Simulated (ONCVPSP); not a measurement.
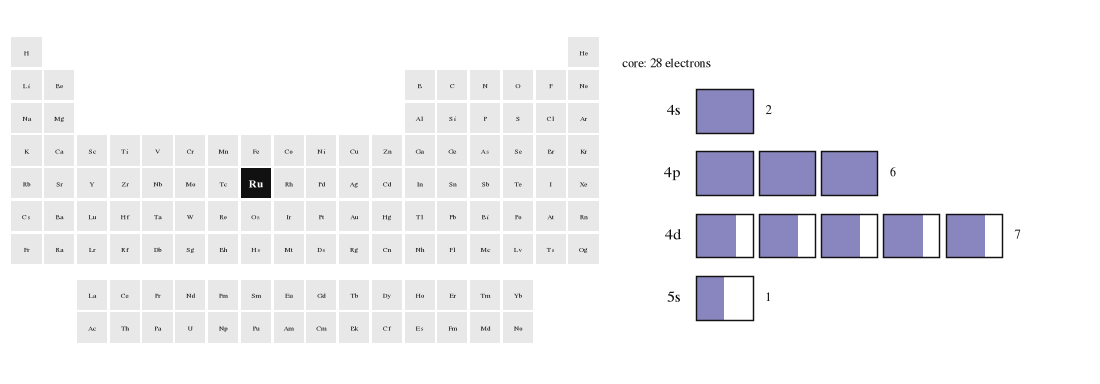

Left, the place of ruthenium in the periodic table; right, the valence shells of the reference configuration: a box for each of the 2l + 1 orbitals, shaded by the share of the shell that is filled, with the electron count at the right.

## Pseudopotential generation: Ru (part 1 of 2)

System: ruthenium (Ru, Z = 44), core [Ar] 3d10, reference valence 4s2 4p6 4d7 5s1, valence charge 16.
Method: ONCV potential, PBE, fully relativistic, made with ONCVPSP 4.0.1.

Input:
```
# ATOM AND REFERENCE CONFIGURATION
# atsym  z   nc   nv     iexc    psfile
  Ru 44.00    6    4        4      upf
#
#   n    l    f
    1    0    2.00
    2    0    2.00
    2    1    6.00
    3    0    2.00
    3    1    6.00
    3    2   10.00
    4    0    2.00
    4    1    6.00
    4    2    7.00
    5    0    1.00
#
# PSEUDOPOTENTIAL AND OPTIMIZATION
# lmax
    2
#
#   l,   rc,      ep,       ncon, nbas, qcut
    0    1.50    0.00    4    7    7.10
    1    1.10    0.00    3    6    8.90
    2    1.55    0.00    4    7    7.40
#
# LOCAL POTENTIAL
# lloc, lpopt,  rc(5),   dvloc0
    4    5    0.75    2.00
#
# VANDERBILT-KLEINMAN-BYLANDER PROJECTORs
# l, nproj, debl
    0    2    1.60
    1    3    2.90
    2    2    2.70
#
# MODEL CORE CHARGE
# icmod, fcfact, rcfact
    3    2.25    1.60
#
# LOG DERIVATIVE ANALYSIS
# epsh1, epsh2, depsh
   -4.00    5.00    0.02
#
# OUTPUT GRID
# rlmax, drl
    6.00    0.01
#
# TEST CONFIGURATIONS
# ncnf
    4
# nvcnf
#   n    l    f
    4
    4    0    2.00
    4    1    6.00
    4    2    7.00
    5    0    0.00
#
    4
    4    0    2.00
    4    1    6.00
    4    2    6.00
    5    0    0.00
#
    4
    4    0    2.00
    4    1    6.00
    4    2    5.00
    5    0    0.00
#
    4
    4    0    2.00
    4    1    6.00
    4    2    8.00
    5    0    0.00
#
```

Command:
```bash
oncvpspr.x < Ru.dat > Ru.out
```

Log (extracts):
```
ONCVPSP  (Optimized Norm-Conservinng Vanderbilt PSeudopotential)
relativistic version 4.0.1

#   n    l    f        energy (Ha)
    1    0    2.00    -8.0577100D+02
    2    0    2.00    -1.1582671D+02
    2    1    6.00    -1.0221096D+02    -1.0702236D+02
    3    0    2.00    -2.0398302D+01
    3    1    6.00    -1.6166868D+01    -1.6983203D+01
    3    2   10.00    -9.9650181D+00    -1.0124055D+01
    4    0    2.00    -2.8050977D+00
    4    1    6.00    -1.6660308D+00    -1.7901973D+00
    4    2    7.00    -1.8655662D-01    -1.9837820D-01
    5    0    1.00    -1.5582064D-01

Reference configufation results
  iterations    32
  all-electron total energy (Ha)   -4.53153997D+03

Begin loop to  construct optimized pseudo wave functions
and semi-local pseudopoentials for all angular momenta

Calculating optimized projector #   1

 for l=   0

    Fraction of norm inside rc  0.906316
    Optimizing pswf for qcut=   7.09 a_B^-1,  ecut=  25.15 Ha
    Residual kinetic energy error=  1.29D-04 Ha

    Energy error per electron        Cutoff
         Ha          eV             Ha
         0.01000     0.27211       16.81
         0.00100     0.02721       21.49
         0.00010     0.00272       27.55
         0.00001     0.00027       56.82

Calculating optimized projector #   2

 for l=   0

    Fraction of norm inside rc  0.036966
    Optimizing pswf for qcut=   7.09 a_B^-1,  ecut=  25.15 Ha
    Residual kinetic energy error=  5.65D-05 Ha

    Energy error per electron        Cutoff
         Ha          eV             Ha
         0.01000     0.27211       12.20
         0.00100     0.02721       19.15
         0.00010     0.00272       23.97
         0.00001     0.00027       40.40

   Wellstate for l =  1  n =  6 kap= -2
     eigenvalue =   1.2340
     asymptotic potential =   1.7340
     half-point radius =  4.1612

   Wellstate for l =  1  n =  7 kap= -2
     eigenvalue =   4.1340
     asymptotic potential =   4.6340
     half-point radius =  3.2120

Calculating optimized projector #   1

 for l=   1

    Fraction of norm inside rc  0.509057
    Optimizing pswf for qcut=   8.90 a_B^-1,  ecut=  39.63 Ha
    Residual kinetic energy error=  2.21D-04 Ha

    Energy error per electron        Cutoff
         Ha          eV             Ha
         0.01000     0.27211       25.92
         0.00100     0.02721       34.50
         0.00010     0.00272       56.23
         0.00001     0.00027      129.23

Calculating optimized projector #   2

 for l=   1

    Fraction of norm inside rc  0.043496
    Optimizing pswf for qcut=   8.90 a_B^-1,  ecut=  39.63 Ha
    Residual kinetic energy error=  6.14D-05 Ha

    Energy error per electron        Cutoff
         Ha          eV             Ha
         0.01000     0.27211       11.31
         0.00100     0.02721       29.82
         0.00010     0.00272       38.20
         0.00001     0.00027       94.73

Calculating optimized projector #   3

 for l=   1

    Fraction of norm inside rc  0.038152
    Optimizing pswf for qcut=   8.90 a_B^-1,  ecut=  39.63 Ha
    Residual kinetic energy error=  3.86D-04 Ha

    Energy error per electron        Cutoff
         Ha          eV             Ha
         0.01000     0.27211       21.21
         0.00100     0.02721       33.54
         0.00010     0.00272       92.43
         0.00001     0.00027      162.68

   Wellstate for l =  1  n =  6 kap=  1
     eigenvalue =   1.1098

   Wellstate for l =  1  n =  7 kap=  1
     eigenvalue =   4.1189

Calculating optimized projector #   1

 for l=   1

    Fraction of norm inside rc  0.540962
    Optimizing pswf for qcut=   8.90 a_B^-1,  ecut=  39.63 Ha
    Residual kinetic energy error=  2.69D-04 Ha

    Energy error per electron        Cutoff
         Ha          eV             Ha
         0.01000     0.27211       26.05
         0.00100     0.02721       34.91
         0.00010     0.00272       64.30
         0.00001     0.00027      135.40

Calculating optimized projector #   2

 for l=   1

    Fraction of norm inside rc  0.042956
    Optimizing pswf for qcut=   8.90 a_B^-1,  ecut=  39.63 Ha
    Residual kinetic energy error=  7.47D-05 Ha

    Energy error per electron        Cutoff
         Ha          eV             Ha
         0.01000     0.27211       11.32
         0.00100     0.02721       30.31
         0.00010     0.00272       38.81
         0.00001     0.00027       85.89

Calculating optimized projector #   3

 for l=   1

    Fraction of norm inside rc  0.037975
    Optimizing pswf for qcut=   8.90 a_B^-1,  ecut=  39.63 Ha
    Residual kinetic energy error=  3.30D-04 Ha

    Energy error per electron        Cutoff
         Ha          eV             Ha
         0.01000     0.27211       20.95
         0.00100     0.02721       34.08
         0.00010     0.00272       82.13
         0.00001     0.00027      160.77

   Wellstate for l =  2  n =  6 kap= -3
     eigenvalue =   2.5134
     asymptotic potential =   3.0134
     half-point radius =  3.4719

Calculating optimized projector #   1

 for l=   2

    Fraction of norm inside rc  0.512959
    Optimizing pswf for qcut=   7.41 a_B^-1,  ecut=  27.44 Ha
    Residual kinetic energy error=  1.20D-04 Ha

    Energy error per electron        Cutoff
         Ha          eV             Ha
         0.01000     0.27211       18.01
         0.00100     0.02721       23.13
         0.00010     0.00272       27.95
         0.00001     0.00027       65.34

Calculating optimized projector #   2

 for l=   2

    Fraction of norm inside rc  0.090668
    Optimizing pswf for qcut=   7.41 a_B^-1,  ecut=  27.44 Ha
    Residual kinetic energy error=  3.00D-04 Ha

    Energy error per electron        Cutoff
         Ha          eV             Ha
         0.01000     0.27211       19.03
         0.00100     0.02721       24.72
         0.00010     0.00272       30.76
         0.00001     0.00027       67.81

   Wellstate for l =  2  n =  6 kap=  2
     eigenvalue =   2.5016

Calculating optimized projector #   1

 for l=   2

    Fraction of norm inside rc  0.525675
    Optimizing pswf for qcut=   7.41 a_B^-1,  ecut=  27.44 Ha
    Residual kinetic energy error=  1.36D-04 Ha

    Energy error per electron        Cutoff
         Ha          eV             Ha
         0.01000     0.27211       18.16
         0.00100     0.02721       23.36
         0.00010     0.00272       29.00
         0.00001     0.00027       66.21

Calculating optimized projector #   2

 for l=   2

    Fraction of norm inside rc  0.090636
    Optimizing pswf for qcut=   7.41 a_B^-1,  ecut=  27.44 Ha
    Residual kinetic energy error=  3.33D-04 Ha

    Energy error per electron        Cutoff
         Ha          eV             Ha
         0.01000     0.27211       19.24
         0.00100     0.02721       24.93
         0.00010     0.00272       31.11
         0.00001     0.00027       69.60

Construct Vanderbilt / Kleinmman-Bylander projectors

B matrix Hermiticity error, ll=  0  kap= -1
   1   2    2.6160D-04

  Orthonormal projector coefficients  2.1756E+01  2.3385E+00

B matrix Hermiticity error, ll=  1  kap= -2
   1   2   -3.2595D-04
   1   3    7.1865D-04
   2   3    1.3181D-04

  Orthonormal projector coefficients  5.0498E+01  1.4865E+01  1.7186E+00

B matrix Hermiticity error, ll=  1  kap=  1
   1   2   -3.4900D-04
   1   3    7.5426D-04
   2   3    1.3335D-04

  Orthonormal projector coefficients  3.3832E+01  1.3629E+01  1.8128E+00

B matrix Hermiticity error, ll=  2  kap= -3
   1   2   -2.5582D-04

  Orthonormal projector coefficients  1.0097E+01  1.5140E+00

B matrix Hermiticity error, ll=  2  kap=  2
   1   2   -2.6011D-04

  Orthonormal projector coefficients  1.0440E+01  1.6645E+00

 Orthonormal scalar projector coefficients, l =  1
  4.4620E+01  1.4610E+01  1.7804E+00  1.2536E-01  8.6821E-03  5.9066E-05

 Orthonormal spin-orbit projector coefficients, l =  1
  1.3060E+01 -1.2141E+00 -4.5771E-01  3.9722E-01  8.8166E-02 -2.3485E-03

 Orthonormal scalar projector coefficients, l =  2
  1.0231E+01  1.5763E+00  7.2052E-04  2.9707E-05

 Orthonormal spin-orbit projector coefficients, l =  2
 -2.3562E-01  3.3646E-02  7.1858E-03 -2.6931E-03

Model core correction analysis
  based on d2Exc/dn_idn_j

d2excae - all-electron derivatives

   -2.643528D-02   -2.326219D-02   -1.275763D-02   -1.360980D-03
   -2.326228D-02   -2.154224D-02   -1.343764D-02   -1.665055D-03
   -1.275774D-02   -1.343769D-02   -1.341110D-02   -7.251192D-03
   -1.360951D-03   -1.664924D-03   -7.250292D-03   -2.264157D-02

d2excps - pseudofunction derivatives with no core correction

   -4.219615D-02   -3.313548D-02   -1.774928D-02   -2.398609D-03
   -3.313669D-02   -3.101062D-02   -1.912393D-02   -2.346164D-03
   -1.774984D-02   -1.912410D-02   -1.856354D-02   -9.376670D-03
   -2.398649D-03   -2.345755D-03   -9.374711D-03   -2.805810D-02

rms 2nd derivative error    6.687421E-03

rmatch, rhocmatch    0.6893   16.2533

Teter function model core charge with specified parameters

d2excps - pseudofunction derivatives with core correction

   -3.058558D-02   -2.763363D-02   -1.583879D-02   -1.585517D-03
   -2.763364D-02   -2.706529D-02   -1.762368D-02   -1.998649D-03
   -1.583888D-02   -1.762377D-02   -1.799380D-02   -9.259751D-03
   -1.585368D-03   -1.998216D-03   -9.257791D-03   -2.799738D-02

rms 2nd derivative error    3.518290E-03

Pseudoatom total energy  -95.074809

Diagnostic tests using Vanderbilt-Kleinman-Bylander pseudopotentials
  relativistic with J = L +/- 1/2 projectors

   l  kap   rcore       rmatch      e in        delta e    norm test   slope test

   0  -1   1.5001591   1.5457072  -2.8050977  -0.0000124   1.0000837   1.0000788
   0  -1   1.5001591   1.5457072  -0.1558206   0.0000051   1.0000547   1.0000417

   1  -2   1.1057076   1.1392793  -1.6660308  -0.0000033   1.0001376   1.0002959
   1   1   1.1057076   1.1392793  -1.7901973   0.0000679   1.0001558   1.0002259
   1  -2   1.1057076   1.1392793   1.2339692   0.0001266   1.0004788   1.0004788
   1   1   1.1057076   1.1392793   1.2189463   0.0001011   1.0004928   1.0004928
   1  -2   1.1057076   1.1392793   4.1339692   0.0000229   1.0006528   1.0006528
   1   1   1.1057076   1.1392793   4.1154932   0.0000349   1.0006530   1.0006530

   2  -3   1.5549814   1.6021941  -0.1865566  -0.0000047   1.0000687   1.0001098
   2   2   1.5549814   1.6021941  -0.1983782   0.0000134   1.0000787   1.0000566
   2  -3   1.5549814   1.6021941   2.5134434   0.0000346   1.0003236   1.0003236
   2   2   1.5549814   1.6021941   2.5081813   0.0000395   1.0003213   1.0003213

Diagnostic tests using Vanderbilt-Kleinman-Bylander pseudopotentials
  relativistic with scalar and spin-orbit non-local projectors

   l  kap   rcore       rmatch      e in        delta e    norm test   slope test

   0  -1   1.5001591   1.5457072  -2.8050977  -0.0000124   1.0000837   1.0000788
   0  -1   1.5001591   1.5457072  -0.1558206   0.0000051   1.0000547   1.0000417

   1  -2   1.1057076   1.1392793  -1.6660308  -0.0006376   1.0000480   0.9992640
   1   1   1.1057076   1.1392793  -1.7901973  -0.0005867   1.0000729   0.9993679
   1  -2   1.1057076   1.1392793   1.2339692  -0.0003379   1.0003615   1.0003615
   1   1   1.1057076   1.1392793   1.2189463  -0.0003094   1.0003815   1.0003815
   1  -2   1.1057076   1.1392793   4.1339692   0.0000246   1.0006258   1.0006258
   1   1   1.1057076   1.1392793   4.1154932   0.0000006   1.0006499   1.0006499

   2  -3   1.5549814   1.6021941  -0.1865566  -0.0001731   1.0000240   0.9993918
   2   2   1.5549814   1.6021941  -0.1983782  -0.0001594   1.0000408   0.9993783
   2  -3   1.5549814   1.6021941   2.5134434  -0.0002036   1.0002652   1.0002652
   2   2   1.5549814   1.6021941   2.5081813  -0.0001910   1.0002621   1.0002621

Ghost test for J = L + 1/2

 Testing for bound ghosts
   n   l    E NL Schr. Eq   E Basis Diag.   E Cutoff

   1   0       -2.805110       -2.805104     84.34
       0                       -1.885352     84.34  WARNING - GHOST(-)
   2   0       -0.155816       -0.037890     84.34

   2   1       -1.666034       -1.663457    181.28

   3   2       -0.186561       -0.177940    106.57

 Testing for highly-localized positive-energy ghosts
       l    <radius>/rc     E Basis Diag.   E Cutoff

       1        0.660992       15.478403    181.28  WARNING - GHOST(+)

       1        0.852764      173.780520    181.28  WARNING - GHOST(+)

Ghost test for J = L - 1/2

 Testing for bound ghosts
   n   l    E NL Schr. Eq   E Basis Diag.   E Cutoff

   1   0       -2.805110       -2.805104     84.34
       0                       -1.885352     84.34  WARNING - GHOST(-)
   2   0       -0.155816       -0.037890     84.34

   2   1       -1.790129       -1.788240    181.28

   3   2       -0.198365       -0.190487    106.57

 Testing for highly-localized positive-energy ghosts
       l    <radius>/rc     E Basis Diag.   E Cutoff

       1        0.793777       16.537580    181.28  WARNING - GHOST(+)

Test configuration 0

   n   l kap    f        eae           eps        diff
   1   0  -1  2.0000 -805.77100221
   2   0  -1  2.0000 -115.82671222
   2   1  -2  4.0000 -102.21095600
   2   1   1  2.0000 -107.02236043
   3   0  -1  2.0000  -20.39830201
   3   1  -2  4.0000  -16.16686776
   3   1   1  2.0000  -16.98320348
   3   2  -3  6.0000   -9.96501807
   3   2   2  4.0000  -10.12405468
   4   0  -1  2.0000   -2.80509767   -2.80511004   -1.24E-05
   4   1  -2  4.0000   -1.66603084   -1.66603413   -3.29E-06
   4   1   1  2.0000   -1.79019730   -1.79012937    6.79E-05
   4   2  -3  4.2000   -0.18655662   -0.18656130   -4.68E-06
   4   2   2  2.8000   -0.19837820   -0.19836480    1.34E-05
   5   0  -1  1.0000   -0.15582064   -0.15581550    5.14E-06
```

(Continued in part 2.) Outcome of the run: generated, with a ghost state.

Cost: the ONCVPSP run behind this took 9.5 s of wall time on one thread (processor not recorded).
